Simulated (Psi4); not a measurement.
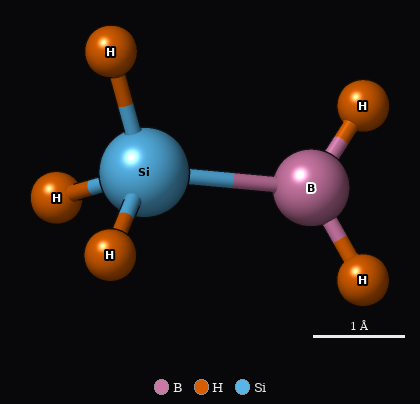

Fig. 1: The structure as given in the input (ball-and-stick view, seen at a tilt). Bond lengths as drawn: B–H 1.17 Å, B–Si 1.96 Å and H–Si 1.47 Å.

## Property calculation of BSiH5

System: BSiH5 (BH2(SiH3)).
Method: CASSCF/6-31G*, RHF (Psi4 1.11).

The geometry comes from this level: GFN2-xTB.

## Input (job.inp)
```
memory 1600 mb

molecule geom {
  0 1
  B      0.595540     1.038560     0.005960
  H      1.765140     1.076930     0.027400
  H      0.039220     2.066980    -0.048000
  Si    -0.377680    -0.657970     0.018400
  H     -1.713750    -0.605710     0.632990
  H      0.300530    -1.764180     0.713070
  H     -0.608990    -1.154610    -1.349820
  symmetry c1
}

set puream true
set scf_type df
set restricted_docc [10]
set active [4]
set mcscf_type df
set mcscf_maxiter 80
set mcscf_r_convergence 0.0001
set mcscf_e_convergence 1e-06
set nat_orbs true

E, wfn = energy("casscf/6-31G*", return_wfn=True)
oeprop(wfn, "DIPOLE", "QUADRUPOLE", "MULLIKEN_CHARGES", "LOWDIN_CHARGES")
```

Hardware: 1 thread of Intel Xeon @ 2.90GHz (Ice Lake), 64 GiB of memory available, shared host.

Launch command:
```bash
psi4 -n 1 job.inp job.out
```

## The program's output
```
Psi4 1.11 release

   => Loading Basis Set <=

    Name: 6-31G*
    Role: ORBITAL
    Keyword: BASIS

         ---------------------------------------------------------
                                   SCF
                              RHF Reference
                        1 Threads,   1525 MiB Core
         ---------------------------------------------------------

  ==> Geometry <==

    Molecular point group: c1
    Full point group: C1

    Geometry (in Angstrom), charge = 0, multiplicity = 1:

       Center              X                  Y                   Z               Mass
    ------------   -----------------  -----------------  -----------------  -----------------
         B            0.691607331775     1.205684648121    -0.006665457863    11.009305360000
         H            1.861207331775     1.244054648121     0.014774542137     1.007825032230
         H            0.135287331775     2.234104648121    -0.060625457863     1.007825032230
         SI          -0.281612668225    -0.490845351879     0.005774542137    27.976926534650
         H           -1.617682668225    -0.438585351879     0.620364542137     1.007825032230
         H            0.396597331775    -1.597055351879     0.700444542137     1.007825032230
         H           -0.512922668225    -0.987485351879    -1.362445457863     1.007825032230

  Running in c1 symmetry.

  Rotational constants: A =      2.25532  B =      0.37317  C =      0.35759 [cm^-1]
  Rotational constants: A =  67612.79531  B =  11187.48692  C =  10720.17755 [MHz]
  Nuclear repulsion =   48.520134215931222

  Charge       = 0
  Multiplicity = 1
  Electrons    = 24
  Nalpha       = 12
  Nbeta        = 12

  ==> Algorithm <==

  SCF Algorithm Type is DF.
  DIIS enabled.
  MOM disabled.
  Fractional occupation disabled.
  Guess Type is SAD.
  Energy threshold   = 1.00e-08
  Density threshold  = 1.00e-08
  Integral threshold = 1.00e-12

  ==> Primary Basis <==

  Basis Set: 6-31G*
    Blend: 6-31G*
    Number of shells: 24
    Number of basis functions: 42
    Number of Cartesian functions: 44
    Spherical Harmonics?: true
    Max angular momentum: 2

   => Loading Basis Set <=

    Name: (6-31G* AUX)
    Role: JKFIT
    Keyword: DF_BASIS_SCF

  ==> Integral Setup <==

  DFHelper Memory: AOs need 0.005 GiB; user supplied 1.118 GiB.
  SCF_SUBTYPE=INCORE selected. In-core MEM_DF algorithm will be used.
  Using in-core AOs.

  ==> MemDFJK: Density-Fitted J/K Matrices <==

    J tasked:                   Yes
    K tasked:                   Yes
    wK tasked:                   No
    Memory [MiB]:              1144
    Algorithm:                 Core
    Schwarz Cutoff:           1E-12
    Mask sparsity (%):       0.0000
    Fitting Condition:        1E-10

   => Auxiliary Basis Set <=

  Basis Set: (6-31G* AUX)
    Blend: CC-PVDZ-JKFIT
    Number of shells: 105
    Number of basis functions: 297
    Number of Cartesian functions: 336
    Spherical Harmonics?: true
    Max angular momentum: 3

  Minimum eigenvalue in the overlap matrix is 1.2237701079E-02.
  Reciprocal condition number of the overlap matrix is 2.9290261597E-03.
    Using symmetric orthogonalization.

  ==> Pre-Iterations <==

  SCF Guess: Superposition of Atomic Densities via on-the-fly atomic UHF (no occupation information).

   -------------------------
    Irrep   Nso     Nmo
   -------------------------
     A         42      42
   -------------------------
    Total      42      42
   -------------------------

  ==> Iterations <==

                           Total Energy        Delta E     RMS |[F,P]|

   @DF-RHF iter SAD:  -315.62443861406490   -3.15624e+02   0.00000e+00
   @DF-RHF iter   1:  -316.42923363735758   -8.04795e-01   3.12961e-03 DIIS/ADIIS
   @DF-RHF iter   2:  -316.45420550342055   -2.49719e-02   1.00712e-03 DIIS/ADIIS
   @DF-RHF iter   3:  -316.45733460709590   -3.12910e-03   2.74989e-04 DIIS/ADIIS
   @DF-RHF iter   4:  -316.45762457155297   -2.89964e-04   5.29030e-05 DIIS
   @DF-RHF iter   5:  -316.45763504218530   -1.04706e-05   9.97387e-06 DIIS
   @DF-RHF iter   6:  -316.45763536013391   -3.17949e-07   1.94580e-06 DIIS
   @DF-RHF iter   7:  -316.45763537123122   -1.10973e-08   3.39840e-07 DIIS
   @DF-RHF iter   8:  -316.45763537165465   -4.23427e-10   1.16271e-07 DIIS
   @DF-RHF iter   9:  -316.45763537173252   -7.78755e-11   4.64411e-08 DIIS
   @DF-RHF iter  10:  -316.45763537174861   -1.60867e-11   1.07355e-08 DIIS
   @DF-RHF iter  11:  -316.45763537174912   -5.11591e-13   1.46040e-09 DIIS
  Energy and wave function converged.

  ==> Post-Iterations <==

    Orbital Energies [Eh]
    ---------------------

    Doubly Occupied:

       1A    -68.732360     2A     -7.605648     3A     -6.101962
       4A     -4.207330     5A     -4.206991     6A     -4.206400
       7A     -0.756566     8A     -0.660478     9A     -0.519061
      10A     -0.475844    11A     -0.460485    12A     -0.431434

    Virtual:

      13A      0.052861    14A      0.177441    15A      0.181220
      16A      0.221277    17A      0.296411    18A      0.302614
      19A      0.327011    20A      0.365305    21A      0.398931
      22A      0.447379    23A      0.469348    24A      0.571222
      25A      0.610018    26A      0.680570    27A      0.805989
      28A      0.876535    29A      0.876819    30A      0.891023
      31A      0.934178    32A      1.082470    33A      1.181195
      34A      1.187764    35A      1.328623    36A      1.444461
      37A      1.451800    38A      1.527049    39A      1.642917
      40A      1.905718    41A      2.026796    42A      2.149819

    Final Occupation by Irrep:
              A
    DOCC [    12 ]
    NA   [    12 ]
    NB   [    12 ]

  @DF-RHF Final Energy:  -316.45763537174912

   => Energetics <=

    Nuclear Repulsion Energy =             48.5201342159312219
    One-Electron Energy =                -533.2264205968413080
    Two-Electron Energy =                 168.2486510091609659
    Total Energy =                       -316.4576353717491202

Computation Completed

Properties will be evaluated at   0.000000,   0.000000,   0.000000 [a0]

Properties computed using the SCF density matrix

 Multipole Moments:

 ------------------------------------------------------------------------------------
     Multipole            Electronic (a.u.)      Nuclear  (a.u.)        Total (a.u.)
 ------------------------------------------------------------------------------------

 L = 1.  Multiply by 2.5417464519 to convert [e a0] to [Debye]
 Dipole X            :          0.5840870           -0.4196213            0.1644657
 Dipole Y            :          1.0197530           -0.7339289            0.2858241
 Dipole Z            :          0.0816584           -0.0755342            0.0061242
 Magnitude           :                                                    0.3298210

 ------------------------------------------------------------------------------------

	total time  =          1 seconds =       0.02 minutes
  Constructing Basis Sets for MCSCF...

   => Loading Basis Set <=

    Name: (6-31G* AUX)
    Role: JKFIT
    Keyword: DF_BASIS_SCF

         ---------------------------------------------------------
                Multi-Configurational Self-Consistent Field
                            (a 'D E T C I' module)

         ---------------------------------------------------------

   ==> Parameters <==

    EX LEVEL       =        4      H0 BLOCKSIZE  =     1000
    VAL EX LEVEL   =        0      H0 GUESS SIZE =     1000
    H0COUPLINGSIZE =        0      H0 COUPLING   =       NO
    MAXITER        =       12      NUM PRINT     =       20
    NUM ROOTS      =        1      ICORE         =        1
    PRINT LVL      =        1      FCI           =      YES
    R CONV         = 1.00e-07      MIXED         =      YES
    E CONV         = 1.00e-06      MIXED4        =      YES
    R4S            =       NO      REPL OTF      =       NO
    DIAG METHOD    =      SEM      FOLLOW ROOT   =        0
    PRECONDITIONER = DAVIDSON      UPDATE        = DAVIDSON
    S              =   0.0000      Ms0           =      YES
    GUESS VECTOR   =  H0BLOCK      OPENTYPE      =     NONE
    COLLAPSE SIZE  =        1      HD AVG        = EVANGELISTI
    MAX NUM VECS   =       13      REF SYM       =     AUTO
    IOPEN        =       NO

    EX ALLOW       =  1  1  1  1
    STATE AVERAGE  =  0(1.00)

   ==> CI Orbital and Space information <==

   ------------------------------------
               Space    Total     A
   ------------------------------------
                 Nso       42    42
                 Nmo       42    42
               Ndocc       12    12
               Nsocc        0     0
   ------------------------------------
               MCSCF Spaces
   ------------------------------------
         Frozen DOCC        0     0
     Restricted DOCC       10    10
              Active        4     4
     Restricted UOCC       28    28
         Frozen UOCC        0     0
   ------------------------------------

   ==> Setting up CI strings <==

    There are 6 alpha and 6 beta strings
    The CI space requires 36 (3.60E+01) determinants and 1 blocks

   ==> Setting up DF-MCSCF integrals <==

  DFHelper Memory: AOs need 0.005 GiB; user supplied 1.192 GiB.
  SCF_SUBTYPE=INCORE selected. In-core MEM_DF algorithm will be used.
  Using in-core AOs.

  ==> MemDFJK: Density-Fitted J/K Matrices <==

    J tasked:                   Yes
    K tasked:                   Yes
    wK tasked:                   No
    Memory [MiB]:              1220
    Algorithm:                 Core
    Schwarz Cutoff:           1E-12
    Mask sparsity (%):       0.0000
    Fitting Condition:        1E-10

   => Auxiliary Basis Set <=

  Basis Set: (6-31G* AUX)
    Blend: CC-PVDZ-JKFIT
    Number of shells: 105
    Number of basis functions: 297
    Number of Cartesian functions: 336
    Spherical Harmonics?: true
    Max angular momentum: 3

  DFHelper Memory: AOs need 0.005 GiB; user supplied 1.192 GiB.
  SCF_SUBTYPE=INCORE selected. In-core MEM_DF algorithm will be used.
  Using in-core AOs.

   ==> Starting DF-MCSCF iterations <==

           Iter         Total Energy       Delta E   Orb RMS    CI RMS  NCI NORB
   @DF-MCSCF  1:   -316.459195721632   -1.5603e-03  3.95e-04  1.37e-13    1    1  Initial CI
      Warning! Maxstep = 0.54, scaling to 0.50
   @DF-MCSCF  2:   -316.468203056475   -9.0073e-03  1.58e-03  2.43e-08    7    1  TS
   @DF-MCSCF  3:   -316.472286942089   -4.0839e-03  8.37e-04  9.71e-07    6    1  TS
      Warning! Maxstep = 1.16, scaling to 0.50
   @DF-MCSCF  4:   -316.473655749754   -1.3688e-03  7.13e-04  1.58e-07    7    1  TS, DIIS
      Warning! Maxstep = 0.69, scaling to 0.50
   @DF-MCSCF  5:   -316.475044286810   -1.3885e-03  4.99e-04  2.70e-07    7    1  TS, DIIS
   @DF-MCSCF  6:   -316.475578198201   -5.3391e-04  4.15e-04  7.86e-08    7    1  TS, DIIS
   @DF-MCSCF  7:   -316.475606012563   -2.7814e-05  2.14e-04  1.15e-07    6    1  TS, DIIS
   @DF-MCSCF  8:   -316.475738712047   -1.3270e-04  1.47e-04  4.89e-08    7    1  TS, DIIS
   @DF-MCSCF  9:   -316.475779034615   -4.0323e-05  9.24e-05  3.91e-08    7    1  TS, DIIS
   @DF-MCSCF 10:   -316.475810805274   -3.1771e-05  4.87e-05  5.97e-08    7    1  TS, DIIS
   @DF-MCSCF 11:   -316.475818393941   -7.5887e-06  3.06e-05  4.41e-08    7    1  TS, DIIS
   @DF-MCSCF 12:   -316.475820477768   -2.0838e-06  2.68e-05  2.18e-08    7    1  TS, DIIS
   @DF-MCSCF 13:   -316.475822657103   -2.1793e-06  2.12e-05  5.46e-09    8    1  TS, DIIS
   @DF-MCSCF 14:   -316.475824824270   -2.1672e-06  1.81e-05  6.31e-09    8    1  TS, DIIS
   @DF-MCSCF 15:   -316.475828793617   -3.9693e-06  2.02e-05  1.15e-08    8    1  TS, DIIS
   @DF-MCSCF 16:   -316.475824638574    4.1550e-06  1.77e-05  1.26e-08    8    1  TS, DIIS
   @DF-MCSCF 17:   -316.475816577979    8.0606e-06  3.13e-05  2.40e-09    9    1  TS, DIIS
   @DF-MCSCF 18:   -316.475828406183   -1.1828e-05  2.06e-05  2.82e-08    8    1  TS, DIIS
   @DF-MCSCF 19:   -316.475838228785   -9.8226e-06  4.23e-05  1.72e-08    8    1  TS, DIIS
   @DF-MCSCF 20:   -316.475828523148    9.7056e-06  2.19e-05  1.98e-08    8    1  TS, DIIS
   @DF-MCSCF 21:   -316.475825126822    3.3963e-06  2.08e-05  1.03e-08    8    1  TS, DIIS
   @DF-MCSCF 22:   -316.475823095723    2.0311e-06  2.25e-05  5.96e-09    8    1  TS, DIIS
   @DF-MCSCF 23:   -316.475823293223   -1.9750e-07  2.23e-05  1.52e-08    6    1  TS, DIIS

          @DF-MCSCF has converged!

   @DF-MCSCF Final Energy: -316.475823293223129

   Computing CI Natural Orbitals

   ==> Starting CI iterations <==

    H0 Block Eigenvalue = -316.47582329

    Simultaneous Expansion Method (Block Davidson Method)
    Using 1 initial trial vectors

     Iter   Root       Total Energy       Delta E      C RMS

   @CI  0:     0   -316.475823293223   -4.2299E+00   1.7352E-13
    Warning: Norm of correction (root 0) is < 1.0E-13
   @CI  1:     0   -316.475823293223   0.0000E+00   1.2219E-13 c

   ==> Energetics <==

    SCF energy =         -316.457635371749120
    Total MCSCF energy = -316.475823293223129

   ==> MCSCF root 0 information <==

    MCSCF Root 0 energy =  -316.475823293222902

   Active Space Natural occupation numbers:

         A   1.996969         A   1.973275         A   0.016919
         A   0.012837

   The 20 most important determinants:

    *   1   -0.992542  (    0,    0)  11AX 12AX
    *   2    0.084395  (    1,    1)  11AX 13AX
    *   3    0.076956  (    3,    3)  11AX 14AX
    *   4    0.030023  (    2,    2)  12AX 13AX
    *   5   -0.013185  (    0,    5)  11AA 12AA 13AB 14AB
    *   6   -0.013185  (    5,    0)  11AB 12AB 13AA 14AA
    *   7   -0.011328  (    2,    4)  12AX 13AA 14AB
    *   8   -0.011328  (    4,    2)  12AX 13AB 14AA
    *   9    0.007393  (    2,    3)  11AB 12AA 13AA 14AB
    *  10    0.007393  (    3,    2)  11AA 12AB 13AB 14AA
    *  11    0.006906  (    4,    4)  12AX 14AX
    *  12   -0.005792  (    1,    4)  11AA 12AB 13AA 14AB
    *  13   -0.005792  (    4,    1)  11AB 12AA 13AB 14AA
    *  14    0.003986  (    3,    4)  11AA 12AB 14AX
    *  15    0.003986  (    4,    3)  11AB 12AA 14AX
    *  16   -0.003114  (    5,    5)  13AX 14AX
    *  17   -0.002777  (    1,    2)  11AA 12AB 13AX
    *  18   -0.002777  (    2,    1)  11AB 12AA 13AX
    *  19    0.002602  (    1,    3)  11AX 13AA 14AB
    *  20    0.002602  (    3,    1)  11AX 13AB 14AA

Properties will be evaluated at   0.000000,   0.000000,   0.000000 [a0]

Properties computed using the CASSCF density matrix

 Multipole Moments:

 ------------------------------------------------------------------------------------
     Multipole            Electronic (a.u.)      Nuclear  (a.u.)        Total (a.u.)
 ------------------------------------------------------------------------------------

 L = 1.  Multiply by 2.5417464519 to convert [e a0] to [Debye]
 Dipole X            :          0.5762815           -0.4196213            0.1566602
 Dipole Y            :          1.0053741           -0.7339289            0.2714452
 Dipole Z            :          0.0692586           -0.0755342           -0.0062756
 Magnitude           :                                                    0.3134714

 ------------------------------------------------------------------------------------

Properties will be evaluated at   0.000000,   0.000000,   0.000000 [a0]
OEProp: No title given, name of density matrix used for the following properties is 'T'

 Multipole Moments:

 ------------------------------------------------------------------------------------
     Multipole            Electronic (a.u.)      Nuclear  (a.u.)        Total (a.u.)
 ------------------------------------------------------------------------------------

 L = 1.  Multiply by 2.5417464519 to convert [e a0] to [Debye]
 Dipole X            :          0.5762815           -0.4196213            0.1566602
 Dipole Y            :          1.0053741           -0.7339289            0.2714452
 Dipole Z            :          0.0692586           -0.0755342           -0.0062756
 Magnitude           :                                                    0.3134714

 L = 2.  Multiply by 1.3450342976 to convert [e a0^2] to [Debye ang]
 Quadrupole XX       :        -53.8884499           35.7876224          -18.1008275
 Quadrupole XY       :        -33.4885893           33.2280255           -0.2605638
 Quadrupole XZ       :          0.2164487           -0.1908688            0.0255798
 Quadrupole YY       :        -93.0197443           74.6293675          -18.3903768
 Quadrupole YZ       :          1.0380875           -0.8651396            0.1729479
 Quadrupole ZZ       :        -26.0276424            9.7715585          -16.2560839
 Traceless XX        :          3.7568290           -4.2752270           -0.5183981
 Traceless YY        :        -35.3744654           34.5665181           -0.8079474
 Traceless ZZ        :         31.6176365          -30.2912910            1.3263455

 ------------------------------------------------------------------------------------
  Mulliken Charges: (a.u.)
   Center  Symbol    Alpha    Beta     Spin     Total
       1     B     2.52156  2.52156  0.00000 -0.04312
       2     H     0.50762  0.50762  0.00000 -0.01523
       3     H     0.50760  0.50760  0.00000 -0.01519
       4    SI     6.76640  6.76640  0.00000  0.46721
       5     H     0.56770  0.56770  0.00000 -0.13541
       6     H     0.56771  0.56771  0.00000 -0.13543
       7     H     0.56141  0.56141  0.00000 -0.12282

   Total alpha = 12.00000, Total beta = 12.00000, Total charge =  0.00000

  Lowdin Charges: (a.u.)
   Center  Symbol    Alpha    Beta     Spin     Total
       1     B     2.58066  2.58066  0.00000 -0.16131
       2     H     0.47856  0.47856  0.00000  0.04289
       3     H     0.47853  0.47853  0.00000  0.04294
       4    SI     6.86297  6.86297  0.00000  0.27407
       5     H     0.53561  0.53561  0.00000 -0.07121
       6     H     0.53562  0.53562  0.00000 -0.07124
       7     H     0.52807  0.52807  0.00000 -0.05613

  Total alpha = 12.00000, Total beta = 12.00000, Total charge =  0.00000

    Psi4 run time: 0:00:02.07
```

## Summary

| quantity | value |
| --- | --- |
| outcome | converged |
| total energy | −316.475823 hartree |
| SCF energy | −316.457635 hartree |
| CASSCF energy | −316.475823 hartree |
| correlation energy | −0.018188 hartree |
| basis functions | 42 |
| wall time | 3.3 s |
| peak memory | 0.2 GiB |

## Notes

The record of the run, not the program, notes: active space taken by orbital order; may be a local solution.
